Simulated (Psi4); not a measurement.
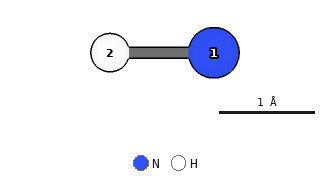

**Figure 1.** The input geometry (ball-and-stick view, seen on its broad side; atoms are numbered from 1 in the order of the input). Bond lengths as drawn: H–N 1.09 Å.

# Property calculation, with input and output: NH (charge +1)

System: NH (imidogen cation), charge +1, multiplicity 2.
Method: OMP2/6-311++G**, UHF (Psi4 1.11).

The geometry comes from this level: GFN2-xTB.

**The input (input.dat)**
```
memory 1.6 GB

molecule mol {
  1 2
  N      0.00000000     0.00000000     0.00000000
  H      0.00000000     0.00000000     2.06480925
  units bohr
  no_reorient
  no_com
}

set basis 6-311++G**
set reference uhf
set mp2_type conv
set screening density
set puream false

E, wfn = energy("omp2", return_wfn=True)
oeprop(wfn, "QUADRUPOLE", "WIBERG_LOWDIN_INDICES", "NO_OCCUPATIONS", "DIPOLE", "MULTIPOLE(3)")
```

Run on 1 thread of Intel Xeon (Sapphire Rapids), 16 GiB of memory available, shared host.

Launched with:
```bash
psi4 -i input.dat -o output.dat -n 1
```

**Output**
```
Psi4 1.11 release

   => Loading Basis Set <=

    Name: 6-311++G**
    Role: ORBITAL
    Keyword: BASIS

         ---------------------------------------------------------
                                   SCF
                              UHF Reference
                        1 Threads,   1525 MiB Core
         ---------------------------------------------------------

  ==> Geometry <==

    Molecular point group: c2v
    Full point group: C_inf_v

    Geometry (in Bohr), charge = 1, multiplicity = 2:

       Center              X                  Y                   Z               Mass
    ------------   -----------------  -----------------  -----------------  -----------------
         N            0.000000000000     0.000000000000     0.000000000000    14.003074004430
         H            0.000000000000     0.000000000000     2.064809250000     1.007825032230

  Running in c2v symmetry.

  Rotational constants: A = ************  B =     14.01036  C =     14.01036 [cm^-1]
  Rotational constants: A = ************  B = 420019.94960  C = 420019.94960 [MHz]
  Nuclear repulsion =    3.390143665813198

  Charge       = 1
  Multiplicity = 2
  Electrons    = 7
  Nalpha       = 4
  Nbeta        = 3

  ==> Algorithm <==

  SCF Algorithm Type is PK.
  DIIS enabled.
  MOM disabled.
  Fractional occupation disabled.
  Guess Type is SAD.
  Energy threshold   = 1.00e-08
  Density threshold  = 1.00e-08
  Integral threshold = 1.00e-12

  ==> Primary Basis <==

  Basis Set: 6-311++G**
    Blend: 6-311++G**
    Number of shells: 15
    Number of basis functions: 30
    Number of Cartesian functions: 30
    Spherical Harmonics?: false
    Max angular momentum: 2

RuntimeError:
Fatal Error: SCREENING=DENSITY has not been implemented for PK.

Printing out the relevant lines from the Psithon --> Python processed input file:
    core.set_global_option("BASIS", "6-311++G**")
    core.set_global_option("REFERENCE", "uhf")
    core.set_global_option("MP2_TYPE", "conv")
    core.set_global_option("SCREENING", "density")
    core.set_global_option("PUREAM", "false")
--> E, wfn = energy("omp2", return_wfn=True)
    oeprop(wfn, "QUADRUPOLE", "WIBERG_LOWDIN_INDICES", "NO_OCCUPATIONS", "DIPOLE", "MULTIPOLE(3)")

!----------------------------------------------------------------------------------!
!                                                                                  !
! Fatal Error: SCREENING=DENSITY has not been implemented for PK.                  !
!                                                                                  !
!----------------------------------------------------------------------------------!

    Psi4 run time: 0:00:00.20
```

**What the run reported**

```tsv
quantity	value
outcome	refused by the program
```

**What went wrong**

Settings chosen away from the usual ones: screening set to density; puream set to false. The program refused the input: “Fatal Error: SCREENING=DENSITY has not been implemented for PK.”

The Psi4 run behind this (2 atoms in its input) lasted 1.2 s of wall time on one thread of Intel Xeon Platinum 8488C (Sapphire Rapids). The machine was shared with other jobs, which can slow a run.
